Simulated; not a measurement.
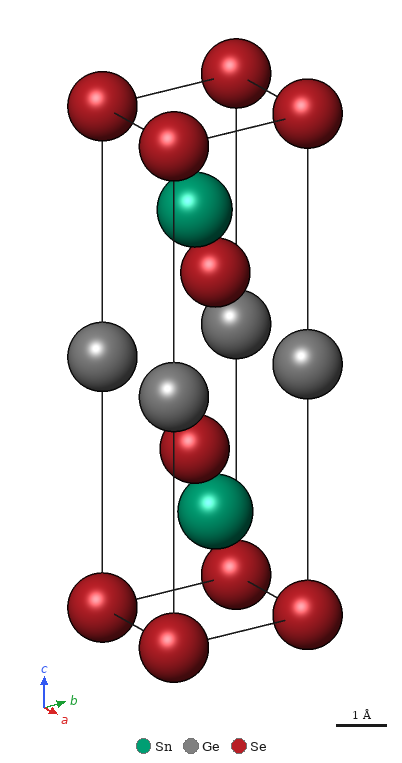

The image is a spheres-only drawing of a crystal, viewed slightly off an axis. Atoms at the boundary of the simulation cell (the box) are drawn once for each face, edge or corner they touch.

The program read this input:
```yaml
crystal:
  lattice:
    - [4.18803045, 0.0, 0.0]
    - [-2.094015225, 3.6269407615, 0.0]
    - [0.0, 0.0, 10.2990344904]
  atoms:
    - { symbol: Sn, position: [0.6666666667, 0.3333333333, 0.8253975522] }
    - { symbol: Sn, position: [0.3333333333, 0.6666666667, 0.1746024478] }
    - { symbol: Ge, position: [0.0, 0.0, 0.5] }
    - { symbol: Se, position: [0.3333333333, 0.6666666667, 0.6515634378] }
    - { symbol: Se, position: [0.6666666667, 0.3333333333, 0.3484365622] }
    - { symbol: Se, position: [0.0, 0.0, 0.0] }
basis:
  ecutwfc: 420
kpoints:
  mp_grid: { grid: [12, 12, 4] }
  band_path:
    path:
      - [[0.0, 0.0, 0.0], [0.5, 0.0, 0.0], [0.33333333, 0.33333333, 0.0], [0.0, 0.0, 0.0], [0.0, 0.0, 0.5], [0.5, 0.0, 0.5], [0.33333333, 0.33333333, 0.5], [0.0, 0.0, 0.5]]
      - [[0.5, 0.0, 0.5], [0.5, 0.0, 0.0]]
      - [[0.33333333, 0.33333333, 0.5], [0.33333333, 0.33333333, 0.0]]
    npoints: 14
hamiltonian:
  xc: lda
scf:
  occupations: { method: gaussian, width: 0.02 }
  n_extra_bands: 15
output:
  forces: true
  stress: true
  eigenvalues: true
  populations: true
  dos: { projected: true, de: 0.02, nscf_kmesh: { grid: [18, 18, 6] } }
  bader: true
  write_density: true
  write_potential: true
  elf: true
  volumetric_format: npy
```
Run as:
```sh
dft run input.yaml --threads 1 --pin off --max-ram 2560MiB --backend cpu --events-out ev --progress --plain --runs-dir out
```

Run with an electronic-structure code, DFT LDA, scalar-relativistic, plane waves, PAW and these settings: a 420 eV plane-wave basis, a 12×12×4 k-point grid, Gaussian smearing of 0.02 eV, no spin polarisation.

Q: What does a Bader analysis give?

A: Sn +0.82 e; Ge +0.65 e; Se -0.81 to -0.73 e.

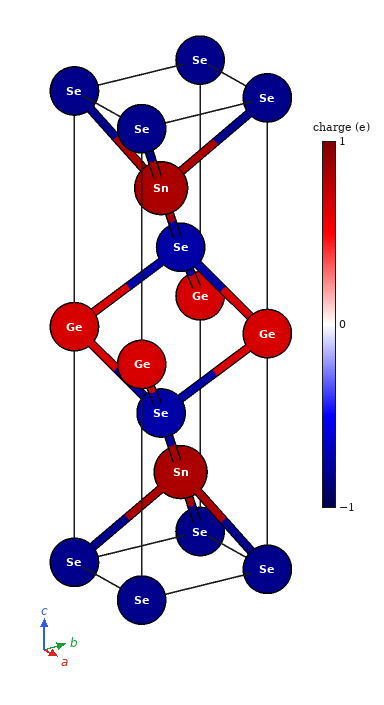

The atoms coloured by those charges.

It goes back to a structure type filled with these elements by a generator (whether the compound takes this form wasn't checked). Earlier steps of the study may have refined or changed the cell and positions. The program was used for an electronic-structure calculation on it.

At this level of theory the cell isn't at rest (stretched, at -4 GPa), so its distances can differ from those at equilibrium, the more so the softer the solid.

Time and hardware: the LDA single point behind this (6 atoms in its input) took 70 s of wall time on one thread of AMD EPYC 9R45 (Zen 5), with a peak memory of 1.3 GiB. The host was shared with other jobs. The program was a development build.
